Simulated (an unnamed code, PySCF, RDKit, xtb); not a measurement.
**CH3BCuF: a search for the lowest isomer**

Only the formula CH3BCuF is given. Aim: find the structure of lowest free energy at 1000 K, then its properties.

Plan: many cheap relaxations first (GFN2-xTB), then density-functional screening, relaxation at PBE0-D3(BJ)/def2-SVP, vibrations and a final energy. The numbers are computed, not measured.

9 further runs of the same task are left out: 9 set aside as unsound or not needed.

## (1) Possible bonding patterns

A program enumerates the bonding patterns with one Lewis structure each (two rings at most, one unusual centre or charged pair), with their diastereomers. O–O, O–halogen and N–halogen bonds and N–N–N chains are not drawn. That gives 15 candidates.

c051 F[BH2-][CH+][Cu]; c061 [CH2+][B@H-](F)[Cu]; c229 [CH3][Cu-][B+]F; c250 [CH2+][Cu-][BH]F; c378 FB[CH2][Cu]; c454 FC[B+][CuH-]; c504 [BH3-][C+](F)[Cu]; c555 C[B+][Cu-][F]; c664 [BH+][Cu-][CH2]F; c693 C[B](F)[Cu]; c743 [BH2][Cu-][CH+]F; c759 B[CH+][Cu-][F]; c834 B[C@H](F)[Cu]; c842 F[CH+][BH2-][Cu]; c959 FC[BH][Cu].

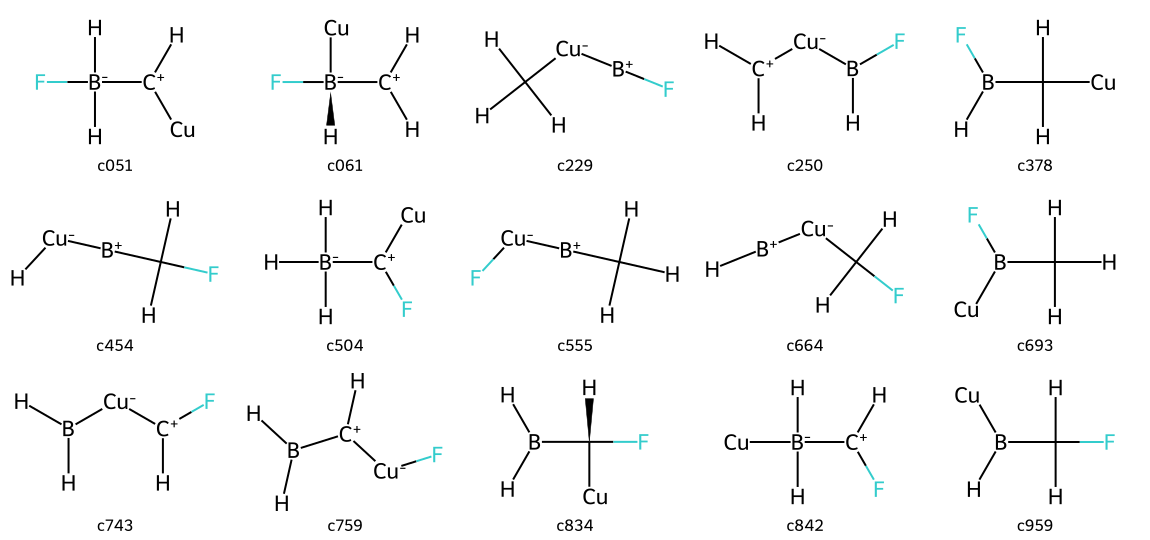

Structural formulas of the candidates.

Candidates are built by distance geometry, with a force field where one applies, in up to four conformers (letters a to d). 16 starts with atoms placed at random are added, to find patterns that the rules miss.

## (2) First filter: tight binding

All 52 starts are relaxed the same way. One of them, c842b (enumerated, embedded by distance geometry and UFF), in full:

Contents of start.xyz:

```xyz
7
c842b
C     -1.245672     2.347206     1.121327
B     -1.339771     1.609342    -0.311734
Cu    -1.985236    -0.445319    -0.221142
F     -2.034387     3.438921     1.337116
H     -0.659608     1.932407     1.907123
H     -0.230143     1.592687    -0.729921
H     -2.064626     2.192460    -1.036503
```

Run with:

```bash
$ xtb start.xyz --gfn 2 --opt
```

Log (excerpt; [...] marks lines left out):

```text
* xtb version 6.7.1
[...]
          :  # basis functions                  25          :
[...]
          :  # electrons                        28          :
[...]
          :  Hamiltonian                  GFN2-xTB          :
[...]
          :  net charge                          0          :
          :  unpaired electrons                  0          :
[...]
   *** convergence criteria satisfied after 14 iterations ***
[...]
   *** GEOMETRY OPTIMIZATION CONVERGED AFTER 15 ITERATIONS ***
[...]
   *** convergence criteria satisfied after 3 iterations ***
[...]
         ::                     SUMMARY                     ::
         :::::::::::::::::::::::::::::::::::::::::::::::::::::
         :: total energy             -13.476320654840 Eh    ::
         :: gradient norm              0.000333209777 Eh/a0 ::
         :: HOMO-LUMO gap              4.300489184277 eV    ::
         ::.................................................::
         :: SCC energy               -13.548823110365 Eh    ::
         :: -> isotropic ES            0.047644181574 Eh    ::
         :: -> anisotropic ES          0.005898685249 Eh    ::
         :: -> anisotropic XC         -0.004657849511 Eh    ::
         :: -> dispersion             -0.003410112170 Eh    ::
         :: repulsion energy           0.072502455525 Eh    ::
         :: add. restraining           0.000000000000 Eh    ::
         :: total charge              -0.000000000000 e     ::
         :::::::::::::::::::::::::::::::::::::::::::::::::::::
[...]
        14        2.0000           -0.3660695              -9.9613 (HOMO)
        15                         -0.2080294              -5.6608 (LUMO)
[...]
     #   Z          covCN         q      C6AA      α(0)
     1   6 C        3.451    -0.024    23.520     7.332
     2   5 B        3.651     0.101    20.584     7.382
     3  29 Cu       1.713     0.396   143.041    27.233
     4   9 F        0.783    -0.285    12.153     4.118
     5   1 H        0.925     0.022     2.701     2.570
     6   1 H        0.935    -0.114     6.088     3.858
     7   1 H        0.937    -0.096     5.402     3.634
[...]
     #   Z sym  total        # sym  WBO       # sym  WBO       # sym  WBO
 ---------------------------------------------------------------------------
     1   6 C    3.802 --     2 B    1.343     5 H    0.961     4 F    0.908
                             3 Cu   0.564
     2   5 B    3.584 --     1 C    1.343     7 H    0.943     6 H    0.926
                             3 Cu   0.308
     3  29 Cu   0.954 --     1 C    0.564     2 B    0.308
     4   9 F    0.999 --     1 C    0.908
     5   1 H    1.000 --     1 C    0.961
     6   1 H    0.987 --     2 B    0.926
     7   1 H    0.991 --     2 B    0.943
 ---------------------------------------------------------------------------
[...]
molecular dipole:
                 x           y           z       tot (Debye)
 q only:       -0.038      -1.735      -0.180
   full:       -0.224      -2.272      -0.156       5.816
molecular quadrupole (traceless):
[...]
          | TOTAL ENERGY              -13.476320654840 Eh   |
          | GRADIENT NORM               0.000333209777 Eh/α |
          | HOMO-LUMO GAP               4.300489184277 eV   |
           -------------------------------------------------
[...]
```

## (3) What the search left

49 of the 52 relaxations converged; 23 ended on a minimum already found. 26 distinct structures remain, the lowest 22 here:

| label | start | SMILES after | spin | energy (kcal/mol) | note |
| --- | --- | --- | --- | --- | --- |
| c660 | random | [F][B]1[CH2][CuH]1 ‡ | singlet | 0.0 |  |
| c061a | drawn | [F][BH][CH2][Cu] ‡ | singlet | 5.3 | bonds changed |
| c693a | drawn | C[B](F)[Cu] | singlet | 11.7 |  |
| c193 | random | [F][Cu]1[BH][CH2]1 ‡ | singlet | 12.4 |  |
| c555a | drawn | [CH3][B][Cu][F] ‡ | singlet | 18.7 |  |
| c555d | drawn | [CH3][B][Cu][F] ‡ | singlet | 19.3 |  |
| c555b | drawn | [CH3][B][Cu][F] ‡ | singlet | 19.9 |  |
| c807 | random | [F][BH][CH][CuH] ‡ | singlet | 22.9 |  |
| c229a | drawn | [CH3][Cu][B][F] ‡ | singlet | 28.1 |  |
| c229c | drawn | [CH3][Cu][B][F] ‡ | singlet | 28.4 |  |
| c435 | random | [CH]1[BH]2[F][CuH]12 ‡ | singlet | 29.7 |  |
| c759d | drawn | [BH2][CH][Cu][F] ‡ | singlet | 34.1 |  |
| c414 | random | [BH]1[CH][F][CuH]1 ‡ | singlet | 37.6 |  |
| c842b | drawn and random | [F][CH]1[BH2][Cu]1 ‡ | singlet | 38.2 | bonds changed |
| c959a | drawn and random | FC[BH][Cu] | singlet | 46.0 |  |
| c454c | drawn | [F][CH2][B][CuH] ‡ | singlet | 50.0 |  |
| c454a | drawn | [F][CH2][B][CuH] ‡ | singlet | 50.2 |  |
| c454b | drawn | [F][CH2][B][CuH] ‡ | singlet | 50.2 |  |
| c250c | drawn | [CH2][Cu][BH][F] ‡ | singlet | 63.8 |  |
| c250b | drawn | [CH2][Cu][BH][F] ‡ | singlet | 63.8 |  |
| c250d | drawn | [CH2][Cu][BH][F] ‡ | singlet | 63.8 |  |
| c510 | random | [BH]1[CH][Cu]1.[FH] ‡ | singlet | 73.6 | fell apart |

‡ marks the bonded skeleton alone, with all bonds drawn single: no Lewis structure was assigned that passes a check against the bond lengths.

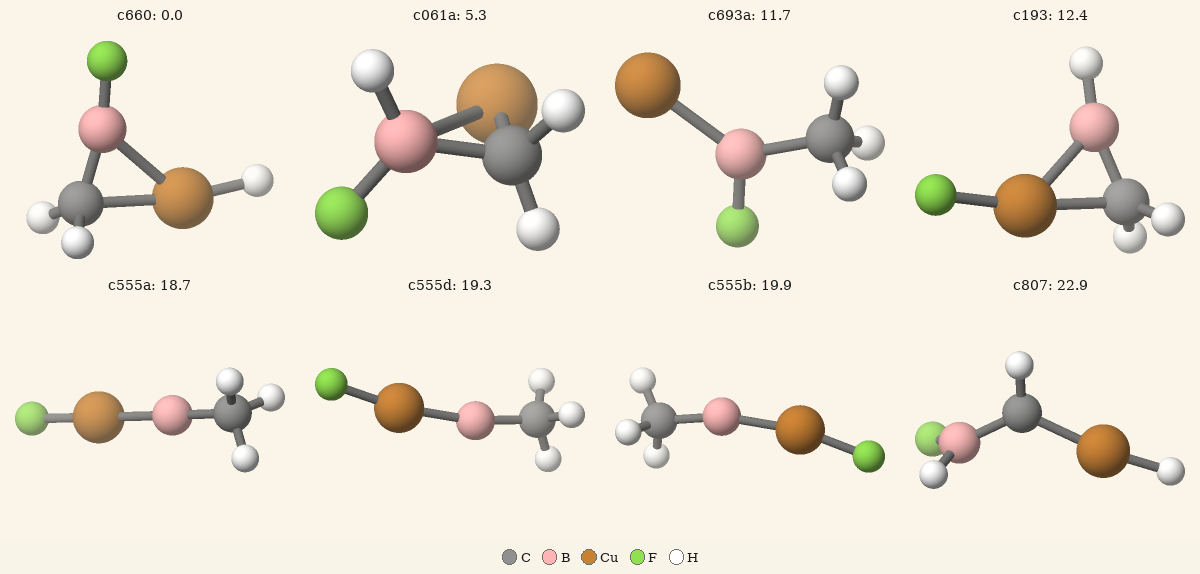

The 8 lowest minima that did not fall apart, with their GFN2-xTB energies in kcal/mol.

## (4) Screening with a density functional

A choice of the minima (the low ones first, few conformers of a pattern, up to a cap) and the lowest that fell apart get a single point at r2SCAN-D4/def2-SVP on the tight-binding geometry, and one at HF/STO-3G for comparison. The lowest singlets are also tried as triplets at the same geometry (label ending in t). Within 30 kcal/mol but not screened, among others: c555b. The first, c660:

Contents of input.yaml:

```yaml
crystal:
  periodic: [false, false, false]
  atoms:
    - {symbol: C, position_ang: [0.578712, -0.461376, 0.264970]}
    - {symbol: B, position_ang: [-0.688296, -0.550081, -0.401968]}
    - {symbol: Cu, position_ang: [-0.490235, 1.019869, 1.040807]}
    - {symbol: F, position_ang: [-1.696162, -0.852685, -1.130619]}
    - {symbol: H, position_ang: [1.453514, -0.070178, -0.246712]}
    - {symbol: H, position_ang: [-1.463646, 2.026612, 1.452572]}
    - {symbol: H, position_ang: [0.854922, -1.174900, 1.035871]}
basis:
  gaussian:
    orbitals: def2-SVP
hamiltonian:
  xc: r2scan
  dispersion: d4
scf:
  lower_state_search: off
output: {orbitals: {seedname: orbitals}}
```

Run with:

```bash
$ dft run input.yaml --threads 2 --pin off --max-ram 4350MiB --events-out events.jsonl --progress --plain --runs-dir runs
```

Log (excerpt; [...] marks lines left out):

```text
Warning: RAYON_NUM_THREADS=2 ignored (pool sized by the plan → 2); use --threads N
Functional definition: r2SCAN
  name "r2SCAN"
[...]
1018 factors; their error is unknown
[...]
mean field -49107.40715896 eV, -1804.6639268957 hartree, gradient 4.2e-6 eV, S^2 0.000000; 0 other end points of the search recorded, 0 dependent functions left out
reference -49107.40717720 eV, -1804.6639275659 hartree; 26, 26 occupied and 62, 62 virtual orbitals, 1018 factors
Total energy: -49107.43439214 eV, -1804.6649276967 hartree
Checks for a lower state left out: stability, starts, cluster_reference, orbital_swaps, neighbouring_geometries, increment
```

Run time: 1.4 s. Hardware: 2 threads of Intel Xeon Platinum 8488C (Sapphire Rapids), shared host.

Relative energies in kcal/mol, each column from its lowest structure that stays in one piece:

| label | SMILES | spin | GFN2-xTB | HF/STO-3G | r2SCAN-D4/def2-SVP |
| --- | --- | --- | --- | --- | --- |
| c061a | [F][BH][CH2][Cu] ‡ | singlet | 5.3 | 0.0 | 0.0 |
| c693a | C[B](F)[Cu] | singlet | 11.7 | 18.3 | 5.3 |
| c660 | [F][B]1[CH2][CuH]1 ‡ | singlet | 0.0 | 51.0 | 22.8 |
| c229c | [CH3][Cu][B][F] ‡ | singlet | 28.4 | 32.6 | 23.7 |
| c229a | [CH3][Cu][B][F] ‡ | singlet | 28.1 | 30.8 | 23.8 |
| c193 | [F][Cu]1[BH][CH2]1 ‡ | singlet | 12.4 | 104.0 | 32.3 |
| c555a | [CH3][B][Cu][F] ‡ | singlet | 18.7 | 76.6 | 35.3 |
| c555d | [CH3][B][Cu][F] ‡ | singlet | 19.3 | 77.1 | 35.9 |
| c061at | [F][BH][CH2][Cu] ‡ | triplet | – | – | 51.2 |
| c693at | C[B](F)[Cu] | triplet | – | – | 59.4 |
| c807 | [F][BH][CH][CuH] ‡ | singlet | 22.9 | 26.3 | 62.1 |
| c435 | [CH]1[BH]2[F][CuH]12 ‡ | singlet | 29.7 | 64.0 | 64.4 |
| c510 | [BH]1[CH][Cu]1.[FH] ‡ | singlet | 73.6 | 133.8 | 74.4 |
| c660t | [F][B]1[CH2][CuH]1 ‡ | triplet | – | – | 107.8 |

‡ marks the bonded skeleton alone, with all bonds drawn single: no Lewis structure was assigned that passes a check against the bond lengths.

Measured from c061a, GFN2-xTB misplaces c807 by 45 kcal/mol against r2SCAN-D4/def2-SVP, so minima dropped on its energies alone could hide the lowest isomer.

## (5) Refinement at PBE0-D3(BJ)/def2-SVP

3 candidates are relaxed at PBE0-D3(BJ)/def2-SVP (chosen among the lowest in one piece). The first, c061a:

Contents of input.yaml:

```yaml
crystal:
  periodic: [false, false, false]
  atoms:
    - {symbol: C, position_ang: [-0.251094, -0.625357, 0.438281]}
    - {symbol: B, position_ang: [-0.415544, -0.819954, -1.058138]}
    - {symbol: Cu, position_ang: [0.005802, -2.523475, 0.770381]}
    - {symbol: F, position_ang: [-1.639067, -1.016400, -1.594784]}
    - {symbol: H, position_ang: [0.631266, -0.088450, 0.765770]}
    - {symbol: H, position_ang: [-1.121842, -0.275806, 0.982761]}
    - {symbol: H, position_ang: [0.465847, -0.804601, -1.842162]}
basis:
  gaussian: {orbitals: def2-SVP}
relax: {f_tol: 0.003}
hamiltonian: {xc: {name: PBE0}, dispersion: d3bj}
scf: {lower_state_search: off}
```

Run with:

```bash
$ dft run input.yaml --threads 2 --pin off --max-ram 4350MiB --events-out events.jsonl --progress --plain --runs-dir runs
```

Log (excerpt; [...] marks lines left out):

```text
Warning: RAYON_NUM_THREADS=2 ignored (pool sized by the plan → 2); use --threads N
[...]
Functional definition: PBE0
  name "PBE0"
[...]
1007 factors; integrals over basis functions are off by at most 4.2e-4 eV
[...]
mean field -49099.60638882 eV, -1804.3772538807 hartree, gradient 3.0e-6 eV, S^2 0.000000; 0 other end points of the search recorded, 0 dependent functions left out
[...]
reference -49099.60642310 eV, -1804.3772551403 hartree; 26, 26 occupied and 62, 62 virtual orbitals, 1007 factors
relax step   1: F+E_penalty+E_count = -49099.71223986 eV  Δ(F+E_penalty+E_count) = +0.000e0 eV  max|allowed force component| = 8.292e-1 eV/Å  Δτ_max = 0.0000 Å  (17 SCF iters, accepted)
[...]
relax step   7: F+E_penalty+E_count = -49099.77012740 eV  Δ(F+E_penalty+E_count) = -5.321e-6 eV  max|allowed force component| = 4.359e-2 eV/Å  Δτ_max = 0.0100 Å  (17 SCF iters, accepted)
[...]
relax step   8: F+E_penalty+E_count = -49099.77018158 eV  Δ(F+E_penalty+E_count) = -5.417e-5 eV  max|allowed force component| = 2.187e-3 eV/Å  Δτ_max = 0.0032 Å  (16 SCF iters, accepted)
Total energy: -49099.77021568 eV, -1804.3832744066 hartree
Atom 0 at    -0.277061    -0.577467     0.433104 Å, force    -0.000195     0.001675     0.000031 eV/Å
Atom 1 at    -0.438530    -0.824772    -1.057180 Å, force     0.002187     0.000845     0.001487 eV/Å
Atom 2 at     0.033817    -2.460375     0.714364 Å, force     0.000105    -0.001338     0.000486 eV/Å
Atom 3 at    -1.652337    -1.013987    -1.612284 Å, force    -0.001374    -0.000603    -0.001233 eV/Å
Atom 4 at     0.661354    -0.122028     0.782230 Å, force     0.000148    -0.000616    -0.000939 eV/Å
Atom 5 at    -1.152362    -0.292603     1.035425 Å, force    -0.000269    -0.000179     0.000014 eV/Å
Atom 6 at     0.500487    -0.862810    -1.833551 Å, force    -0.000601     0.000216     0.000154 eV/Å
Dipole moment:     0.303643    -0.625294     0.570907 e Å
Checks for a lower state left out: stability, starts, cluster_reference, orbital_swaps, neighbouring_geometries, increment
```

Run time: 19 s. Hardware: 2 threads of Intel Xeon Platinum 8488C (Sapphire Rapids), shared host.

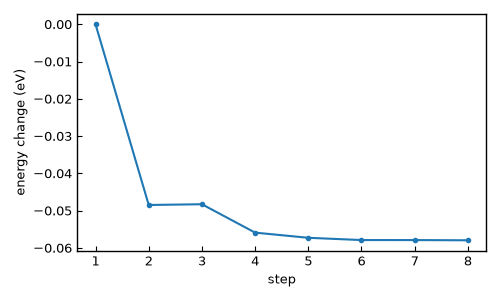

Energy along the run, all evaluated steps.

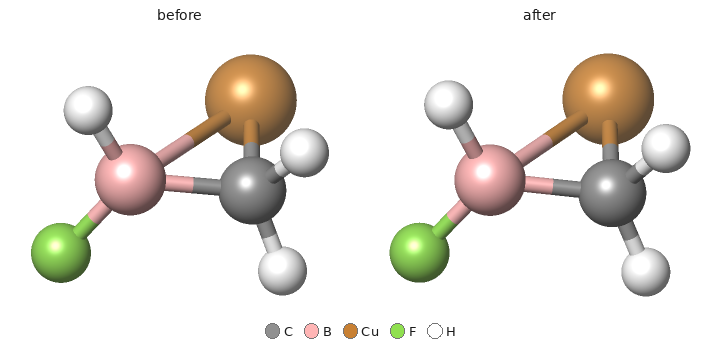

Before and after, at one scale.

After the run. Bond lengths: C1–B2 1.519 Å, C1–Cu3 1.929 Å, B2–F4 1.348 Å, C1–H5 1.100 Å, C1–H6 1.100 Å, B2–H7 1.219 Å. Angles: C1–B2–F4 121.5°, B2–C1–Cu3 90.1°, C1–B2–H7 123.2°, F4–B2–H7 115.3°, B2–C1–H5 118.0°, B2–C1–H6 119.6°, Cu3–C1–H5 102.7°, Cu3–C1–H6 107.5°, H5–C1–H6 113.4°.

## (6) After refinement

| label | spin | r2SCAN-D4/def2-SVP (kcal/mol) | PBE0-D3(BJ)/def2-SVP, relaxed (kcal/mol) | time |
| --- | --- | --- | --- | --- |
| c061a | singlet | 0.0 | 0.0 | 19 s |
| c693a | singlet | 5.3 | 4.9 | 75 s |
| c660 | singlet | 22.8 | 31.0 | 17 s |

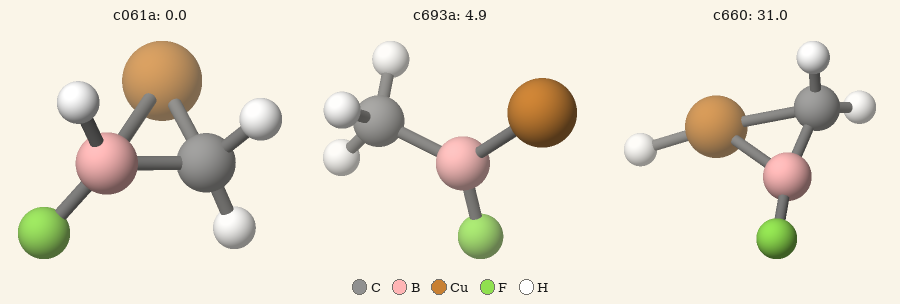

The relaxed structures, with energies at PBE0-D3(BJ)/def2-SVP in kcal/mol.

## (7) Harmonic analysis of the finalists

The lowest few in one piece go on as finalists. Harmonic vibrations at PBE0-D3(BJ)/def2-SVP test each finalist and give the zero-point energy and the thermal terms. The first, c061a:

Contents of input.yaml:

```yaml
crystal:
  periodic: [false, false, false]
  atoms:
    - {symbol: C, position_ang: [-0.277061, -0.577467, 0.433104]}
    - {symbol: B, position_ang: [-0.438530, -0.824772, -1.057180]}
    - {symbol: Cu, position_ang: [0.033817, -2.460375, 0.714364]}
    - {symbol: F, position_ang: [-1.652337, -1.013987, -1.612284]}
    - {symbol: H, position_ang: [0.661354, -0.122028, 0.782230]}
    - {symbol: H, position_ang: [-1.152362, -0.292603, 1.035425]}
    - {symbol: H, position_ang: [0.500487, -0.862810, -1.833551]}
basis:
  gaussian:
    orbitals: def2-SVP
hamiltonian:
  xc: {name: PBE0}
  dispersion: d3bj
scf:
  lower_state_search: off
phonons: {}
```

Run with:

```bash
$ dft run input.yaml --threads 2 --pin off --max-ram 4350MiB --events-out events.jsonl --progress --plain --runs-dir runs
```

Log (excerpt; [...] marks lines left out):

```text
Warning: RAYON_NUM_THREADS=2 ignored (pool sized by the plan → 2); use --threads N
Functional definition: PBE0
  name "PBE0"
[...]
1007 factors; integrals over basis functions are off by at most 4.1e-4 eV
[...]
mean field -49099.66395136 eV, -1804.3793692650 hartree, gradient 3.3e-6 eV, S^2 0.000000; 0 other end points of the search recorded, 0 dependent functions left out
[...]
reference -49099.66398547 eV, -1804.3793705184 hartree; 26, 26 occupied and 62, 62 virtual orbitals, 1007 factors
[...]
1007 factors; integrals over basis functions are off by at most 4.1e-4 eV
mean field -49099.66378414 eV, -1804.3793631196 hartree, gradient 1.3e-6 eV, S^2 0.000000; 0 other end points of the search recorded, 0 dependent functions left out
[...]
reference -49099.66381825 eV, -1804.3793643734 hartree; 26, 26 occupied and 62, 62 virtual orbitals, 1007 factors
[...]
Total energy: -49099.77021205 eV, -1804.3832742731 hartree
Atom 0 at    -0.277061    -0.577467     0.433104 Å, force    -0.000174     0.001622     0.000064 eV/Å
Atom 1 at    -0.438530    -0.824772    -1.057180 Å, force     0.002073     0.000880     0.001386 eV/Å
Atom 2 at     0.033817    -2.460375     0.714364 Å, force     0.000087    -0.001311     0.000501 eV/Å
Atom 3 at    -1.652337    -1.013987    -1.612284 Å, force    -0.001274    -0.000598    -0.001159 eV/Å
Atom 4 at     0.661354    -0.122028     0.782230 Å, force     0.000152    -0.000603    -0.000941 eV/Å
Atom 5 at    -1.152362    -0.292603     1.035425 Å, force    -0.000269    -0.000198    -0.000013 eV/Å
Atom 6 at     0.500487    -0.862810    -1.833551 Å, force    -0.000596     0.000208     0.000163 eV/Å
Dipole moment:     0.303644    -0.625294     0.570908 e Å
Vibrations: 101.11 201.85 389.27 489.63 719.76 797.91 857.95 879.46 1052.94 1099.94 1315.83 1421.15 2560.11 3100.05 3191.26 cm⁻¹, zero-point energy 1.126906 eV
Checks for a lower state left out: stability, starts, cluster_reference, orbital_swaps, neighbouring_geometries, increment
```

Wall time 64 s (2 threads of Intel Xeon Platinum 8488C (Sapphire Rapids), shared host).

## (8) Zero-point energy and free-energy terms

At 1000 K and 1 atm, ideal gas, rigid rotor and harmonic oscillator:

| label | SMILES | spin | point group | lowest mode (cm⁻¹) | zero-point (kcal/mol) | G − E (kcal/mol) |
| --- | --- | --- | --- | --- | --- | --- |
| c061a | [F][BH][CH2][Cu] ‡ | singlet | C1 | 101 | 26.0 | -57.1 |
| c693a | C[B](F)[Cu] | singlet | Cs | 25 | 26.7 | -59.4 |
| c660 | [F][B]1[CH2][CuH]1 ‡ | singlet | Cs | 174 | 22.9 | -61.1 |

Chiral structures get −RT ln 2 for their mirror image.

‡ marks the bonded skeleton alone, with all bonds drawn single: no Lewis structure was assigned that passes a check against the bond lengths.

## (9) Energies at the top level

Single points at CCSD(T)/def2-TZVP on the refined geometries decide the order.

c061a, CCSD(T)/def2-TZVP:

Contents of input.yaml:

```yaml
crystal:
  periodic: [false, false, false]
  atoms:
    - symbol: C
      position_ang: [-0.277061, -0.577467, 0.433104]
    - symbol: B
      position_ang: [-0.438530, -0.824772, -1.057180]
    - symbol: Cu
      position_ang: [0.033817, -2.460375, 0.714364]
    - symbol: F
      position_ang: [-1.652337, -1.013987, -1.612284]
    - symbol: H
      position_ang: [0.661354, -0.122028, 0.782230]
    - symbol: H
      position_ang: [-1.152362, -0.292603, 1.035425]
    - symbol: H
      position_ang: [0.500487, -0.862810, -1.833551]
basis:
  gaussian:
    orbitals: def2-TZVP
total_charge: 0
correlation:
  method: ccsd_t
  frozen_orbitals: {C: 1, B: 1, H: 0, F: 1, Cu: 5}
```

Run with:

```bash
$ dft run input.yaml --threads 2 --pin off --max-ram 4350MiB --events-out events.jsonl --progress --plain --runs-dir runs
```

Log (excerpt; [...] marks lines left out):

```text
Warning: RAYON_NUM_THREADS=2 ignored (pool sized by the plan → 2); use --threads N
Functional definition: HF
  name "HF"
[...]
1222 factors; integrals over basis functions are off by at most 1.2e-3 eV
[...]
mean field -49056.03512620 eV, -1802.7760395130 hartree, gradient 3.3e-6 eV, S^2 0.000000; 1 other end points of the search recorded, 0 dependent functions left out
8 core orbitals not correlated: weight in the atoms' cores, before any rotation towards them, 1.000 or more for the frozen orbitals, at most 0.000 for the correlated occupied ones
reference -49056.03512620 eV, -1802.7760395130 hartree; 18, 18 occupied and 130, 130 virtual orbitals, 1222 factors
second order -33.24799927 eV of doubles, -0.00000000 eV of singles
cycle   1  -28.60452134 eV  change     4.6e0 eV  update   2.4e-1
[...]
cycle  18  -30.71728613 eV  change    1.3e-5 eV  update   6.9e-6
perturbative correction -1.00206666 eV, -0.0368252706 hartree
Total energy: -49087.75447900 eV, -1803.9417042281 hartree
```

It took 56 s on 2 threads of Intel Xeon Platinum 8488C (Sapphire Rapids), shared host; peak memory 1.4 GiB.

[end of part 1 of 2]
